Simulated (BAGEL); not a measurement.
# C3H3 (SMILES [C]1=CC1): UHF/3-21G (density fitting with qzvpp-jkfit)

Aim: the vertical ionisation energy of C3H3 at UHF/3-21G (density fitting with qzvpp-jkfit), from 2 runs. 

The results are computed with BAGEL 1.2.2.

1 further run of the same task is left out (set aside as unsound or not needed).

## 1. The molecule

C3H3: 6 atoms, total charge 0, spin state doublet. As SMILES, `[C]1=CC1`. Geometry: relaxed at GFN2-xTB.

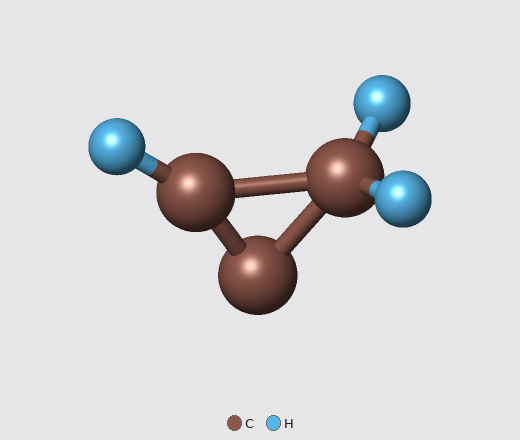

The structure, seen from a chosen angle (carbon brown, hydrogen blue).

## 2. The energy at UHF/3-21G (density fitting with qzvpp-jkfit)

job.json

```json
{ "bagel": [

{
  "title": "molecule",
  "basis": "3-21g",
  "df_basis": "qzvpp-jkfit",
  "angstrom": "true",
  "geometry": [
    { "atom": "C", "xyz": [       0.699400,      -0.881640,       0.370740 ] },
    { "atom": "C", "xyz": [      -0.367750,      -0.785330,      -0.334650 ] },
    { "atom": "C", "xyz": [       0.278830,       0.534190,       0.246570 ] },
    { "atom": "H", "xyz": [      -1.193360,      -1.097840,      -0.922470 ] },
    { "atom": "H", "xyz": [      -0.214360,       1.031210,       1.073060 ] },
    { "atom": "H", "xyz": [       0.797250,       1.199410,      -0.433240 ] }
  ]
},

{
  "title": "uhf",
  "nopen": 1
},

{
  "title": "print",
  "file": "orbitals.molden",
  "orbitals": "true"
}

]}
```

The run is started by

```bash
BAGEL_NUM_THREADS=1 BAGEL job.json > job.out
```

The program printed:

```text
* using 1 threads per process

  ===============================================================
  ===============================================================

  *** Geometry ***

  { "atom" : "C", "xyz" : [      1.321674,     -1.666058,      0.700597 ] },
  { "atom" : "C", "xyz" : [     -0.694947,     -1.484059,     -0.632397 ] },
  { "atom" : "C", "xyz" : [      0.526912,      1.009473,      0.465950 ] },
  { "atom" : "H", "xyz" : [     -2.255124,     -2.074617,     -1.743216 ] },
  { "atom" : "H", "xyz" : [     -0.405082,      1.948704,      2.027790 ] },
  { "atom" : "H", "xyz" : [      1.506584,      2.266556,     -0.818705 ] },

  Number of auxiliary basis functions:      279

  Since a DF basis is specified, we compute 2- and 3-index integrals:
    o Being stored without compression. Storage requirement is 0.002 GB

  Number of basis functions:       33
  Number of electrons      :       21

    * METHOD: MOLECULE                             0.05

  *** Open-shell HF ***

  === Nuclear Repulsion ===
    57.5037722703

      * DIIS with orbital gradients will be used.

  === UHF iteration (3-21g) ===
      0       -114.45787808          0.03529279           0.01
      1       -114.49805197          0.01081108           0.01
      2       -114.50382420          0.00513498           0.01
      3       -114.50579747          0.00354099           0.01
      4       -114.50739431          0.00176815           0.01
      5       -114.50870005          0.00104908           0.01
      6       -114.51009329          0.00050181           0.01
      7       -114.51075338          0.00038796           0.01
      8       -114.51214662          0.00026162           0.01
      9       -114.51303761          0.00020106           0.01
     10       -114.51357312          0.00012194           0.01
     11       -114.51364804          0.00005043           0.01
     12       -114.51364613          0.00002927           0.01
     13       -114.51364892          0.00002679           0.01
     14       -114.51364948          0.00001397           0.01
     15       -114.51365036          0.00000555           0.01
     16       -114.51365057          0.00000299           0.01
     17       -114.51365065          0.00000125           0.01
     18       -114.51365066          0.00000050           0.01
     19       -114.51365066          0.00000024           0.01
     20       -114.51365066          0.00000013           0.01
     21       -114.51365066          0.00000004           0.01
     22       -114.51365066          0.00000002           0.01
     23       -114.51365066          0.00000001           0.01
    * SCF iteration converged.

    * S^2 (UHF) is 0.9980

    * Permanent dipole moment:
           (    0.344978,    -0.119731,     0.217499) a.u.

    * METHOD: UHF                                  0.25

    * METHOD: PRINT                                0.00

  ===============================================================
```

Run time: 0.44 s. Hardware: 1 thread of Arm Neoverse V1, shared host.

## 3. The singlet cation at the same level

job.json

```json
{ "bagel": [

{
  "title": "molecule",
  "basis": "3-21g",
  "df_basis": "qzvpp-jkfit",
  "angstrom": true,
  "geometry": [
    { "atom": "C", "xyz": [    0.699400,   -0.881640,    0.370740 ] },
    { "atom": "C", "xyz": [   -0.367750,   -0.785330,   -0.334650 ] },
    { "atom": "C", "xyz": [    0.278830,    0.534190,    0.246570 ] },
    { "atom": "H", "xyz": [   -1.193360,   -1.097840,   -0.922470 ] },
    { "atom": "H", "xyz": [   -0.214360,    1.031210,    1.073060 ] },
    { "atom": "H", "xyz": [    0.797250,    1.199410,   -0.433240 ] }
  ]
},
{ "title": "hf", "charge": 1 },
{ "title": "print", "file": "orbitals.molden", "orbitals": true }

]}
```

The run is started by

```bash
BAGEL_NUM_THREADS=1 BAGEL job.json > job.out
```

The program printed:

```text
* using 1 threads per process

  ===============================================================
  ===============================================================

  *** Geometry ***

  { "atom" : "C", "xyz" : [      1.321674,     -1.666058,      0.700597 ] },
  { "atom" : "C", "xyz" : [     -0.694947,     -1.484059,     -0.632397 ] },
  { "atom" : "C", "xyz" : [      0.526912,      1.009473,      0.465950 ] },
  { "atom" : "H", "xyz" : [     -2.255124,     -2.074617,     -1.743216 ] },
  { "atom" : "H", "xyz" : [     -0.405082,      1.948704,      2.027790 ] },
  { "atom" : "H", "xyz" : [      1.506584,      2.266556,     -0.818705 ] },

  Number of auxiliary basis functions:      279

  Since a DF basis is specified, we compute 2- and 3-index integrals:
    o Being stored without compression. Storage requirement is 0.002 GB

  Number of basis functions:       33
  Number of electrons      :       21

    * METHOD: MOLECULE                             0.05

  *** RHF ***

  === Nuclear Repulsion ===
    57.5037722703

      * DIIS with orbital gradients will be used.

  === RHF iteration (3-21g) ===
      0       -114.10334262          0.01948515           0.00
      1       -114.15107675          0.00667881           0.00
      2       -114.15493623          0.00364225           0.00
      3       -114.15608841          0.00154445           0.00
      4       -114.15631729          0.00044937           0.00
      5       -114.15638583          0.00025068           0.00
      6       -114.15640995          0.00011868           0.00
      7       -114.15641610          0.00003072           0.00
      8       -114.15641640          0.00000819           0.00
      9       -114.15641641          0.00000564           0.00
     10       -114.15641642          0.00000246           0.00
     11       -114.15641642          0.00000138           0.00
     12       -114.15641642          0.00000061           0.00
     13       -114.15641642          0.00000035           0.00
     14       -114.15641642          0.00000026           0.00
     15       -114.15641642          0.00000019           0.00
     16       -114.15641642          0.00000013           0.00
     17       -114.15641642          0.00000008           0.00
     18       -114.15641642          0.00000004           0.00
     19       -114.15641642          0.00000002           0.00
     20       -114.15641642          0.00000001           0.00
    * SCF iteration converged.

    * Permanent dipole moment:
           (    0.251233,    -0.212927,     0.143232) a.u.

    * METHOD: HF                                   0.13

    * METHOD: PRINT                                0.00

  ===============================================================
```

It took 0.3 s on 1 thread of Arm Neoverse V1, shared host.

## 4. What came out

Level: UHF/3-21G (density fitting with qzvpp-jkfit).

```
                                          quantity          value
                        doublet C3H3: total energy  -114.51365 Eh
                       doublet C3H3: dipole moment         1.08 D
                                doublet C3H3: ⟨S²⟩          0.998
                      singlet cation: total energy  -114.15642 Eh
                       singlet cation: HOMO energy      -18.30 eV
                       singlet cation: LUMO energy       -8.18 eV
                     singlet cation: HOMO–LUMO gap       10.13 eV
vertical ionisation energy (to the singlet cation)       9.721 eV
```

In words: The vertical ionisation energy comes to 9.72 eV (224 kcal/mol). Only the singlet of the ionised species was computed; a triplet could lie lower. ⟨S²⟩ (doublet C3H3) is 1.00 where a pure doublet has 0.75: the reference is spin-contaminated.
